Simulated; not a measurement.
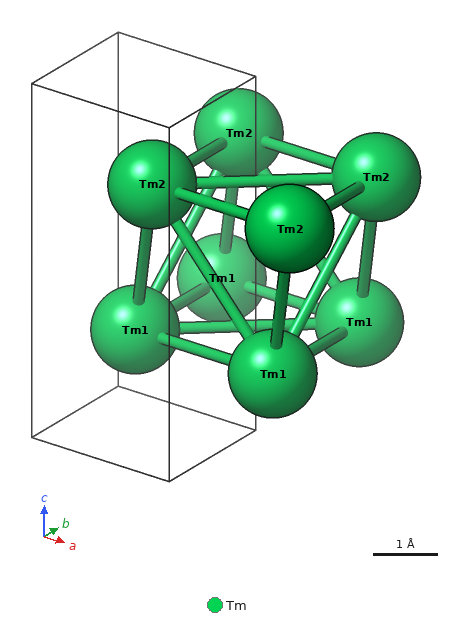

Fig. 1: The structure as given in the input (ball-and-stick view of the cell of the calculation, repeated 2 × 2 × 1, seen slightly off an axis; atoms are numbered from 1 in the order of the input).

**Single-point calculation of Tm (part 1 of 3)**

System: Tm (P6₃/mmc, 2 atoms in the cell).
Method: DFT, r2SCAN, plane waves (500 eV) with PAW, scalar-relativistic, spin-polarised.

It belongs to a series of runs on one base structure; here: volume × 0.96. Figures and captions count atoms from 1; the log counts them from 0 in places.

## Input
```yaml
crystal:
  lattice:
    - [3.5782545507, 0.0, 0.0]
    - [-1.7891272754, 3.0988593422, 0.0]
    - [0.0, 0.0, 5.7829462047]
  atoms:
    - { symbol: Tm, position: [0.3333333333, 0.6666666667, 0.25], spin: 1.344 }
    - { symbol: Tm, position: [0.6666666667, 0.3333333333, 0.75], spin: -1.801 }
hamiltonian:
  xc: r2scan
  pseudopotentials:
    kind: paw
    paw:
      Tm: "pseudopotentials/Tm.paw"
basis:
  ecutwfc: 500
  fft_grid_basis: typed
kpoints:
  mp_grid: { grid: [13, 13, 7], shift: [0, 0, 0] }
magnetization:
  spin_polarized: true
scf:
  occupations: { method: fermi_dirac, width: 0.05 }
  lower_state_search: "off"
output:
  stress: true
  write_density: true
  write_potential: true
  elf: true
  volumetric_format: npy
```

Command:
```bash
dft run input.yaml --threads 4 --pin off --max-ram 8192MiB --backend cpu --events-out ev --progress --plain --runs-dir out
```

## The program's output
```
Engine: dft, aarch64-unknown-linux-gnu
Pseudopotentials: kind: paw
Pseudopotential: Tm, paw, valence charge 23, recommended cutoff 500 eV (meta_gga), [file]
Functional definition: r2SCAN
  parameter k0 = 0.174
  parameter k1 = 0.065
  parameter a1 = 4.9479
  exchange = r2scan_x(k0 = k0, k1 = k1, a1 = a1)
  correlation = r2scan_c
Crystal: 2 atoms, lattice volume = 64.124 Å³
Basis set: ecut = 500 eV, 1653 PW (Γ), exchange–correlation on 108×108×180 points (64 copies of the dense FFT grid, shifted against one another)
Bands: 30, of which v1, the nominal top of the filled ones, is band 23 counted from 1 (22 counted from 0)
Symmetry: 12 space group operations
Space group: P-6m2 (ITA 187), of the structure as read, at distance tolerance 4.0e-5 Å
Magnetic group: BNS 187.209 (UNI 1439), of the structure as read, at distance tolerance 4.0e-5 Å
k-points: 84 of 1183 (time reversal used)
Non-local potential: Tm, projectors of the file, l = 0: 3, l = 1: 2, l = 2: 2, l = 3: 3
PAW form: soft (Blöchl's): semilocal exchange-correlation on the pseudo side does not see the compensation charge
PAW frozen core: Tm, regenerated for the run's functional (the file was generated under x = pbe(κ = 0.804, μ = 0.2195149727645171), c = pbe(β = 0.06672455060314922))
PAW one-centre angular grid: Tm, 2702 points (default); XC on 160 Gauss nodes
Initial density: superposition of atomic densities (chi_scale 0.1, normalization cell)
Starting moments: Σ|m| = 3.145 μB on 2 of 2 sites
Initial wavefunctions: pseudopotential atomic-orbital guess
Functional: x = r2scan, c = r2scan; τ floored in thin density (d = 2e-4 eV/Å³)
```

The r2SCAN equation of state behind this (2 atoms in its input) took 4.5 min of wall time on 4 threads of Arm Neoverse V1, with a peak memory of 1.3 GiB. The host was shared, and the program was a development build.
